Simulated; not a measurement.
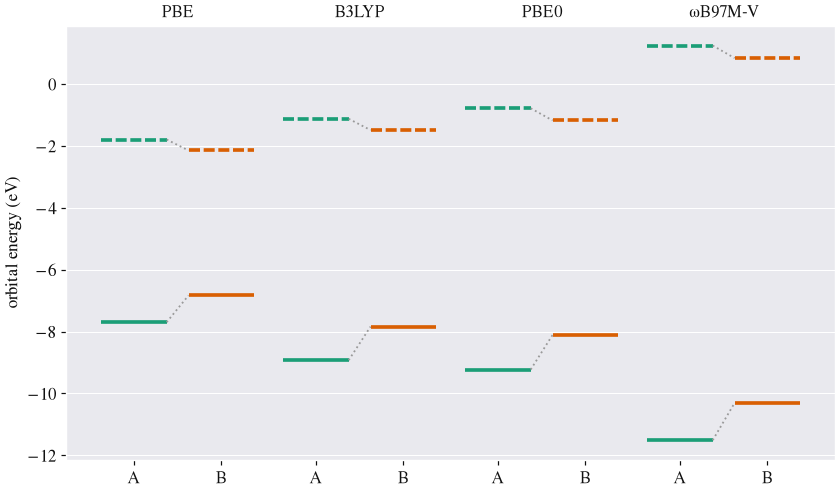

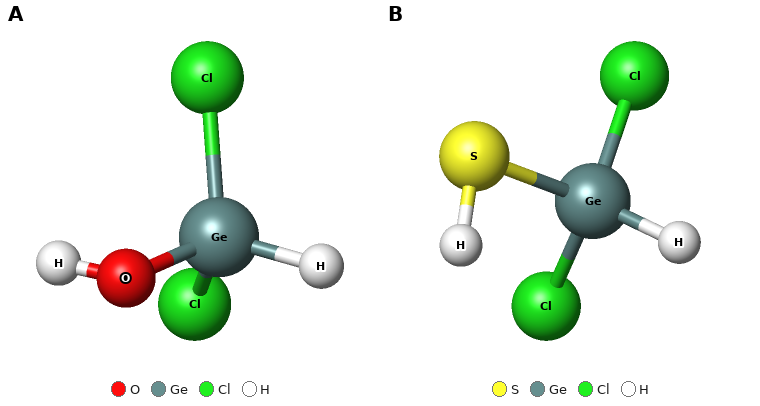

One change: A, GeH₂OCl₂ (SMILES [OH][GeH]([Cl])[Cl]), becomes B, GeH₂SCl₂ (SMILES [SH][GeH]([Cl])[Cl]). OH on Ge is replaced by SH. HOMO (solid) and LUMO (dashed) computed in def2-TZVPP at PBE0-D4/def2-TZVP geometries, both minima by their frequencies, gas phase. Empty levels above zero depend strongly on the basis.

Question: What does the change do to HOMO and LUMO?

Answer: PBE: the HOMO rises by 0.87 eV, the LUMO falls by 0.35 eV, and the separation goes from 5.90 to 4.68 eV. B3LYP: the HOMO rises by 1.09 eV, the LUMO falls by 0.36 eV, and the separation goes from 7.80 to 6.35 eV. PBE0: the HOMO rises by 1.12 eV, the LUMO falls by 0.39 eV, and the separation goes from 8.44 to 6.93 eV. ωB97M-V: the HOMO rises by 1.20 eV, the LUMO falls by 0.41 eV, and the separation goes from 12.75 to 11.15 eV.

Question: Do the functionals agree on the effect?

Answer: They agree on the direction for both levels; the HOMO shift lies between 0.87 and 1.20 eV and the LUMO shift between −0.41 and −0.35 eV, while the separations themselves differ by up to 6.9 eV between functionals.
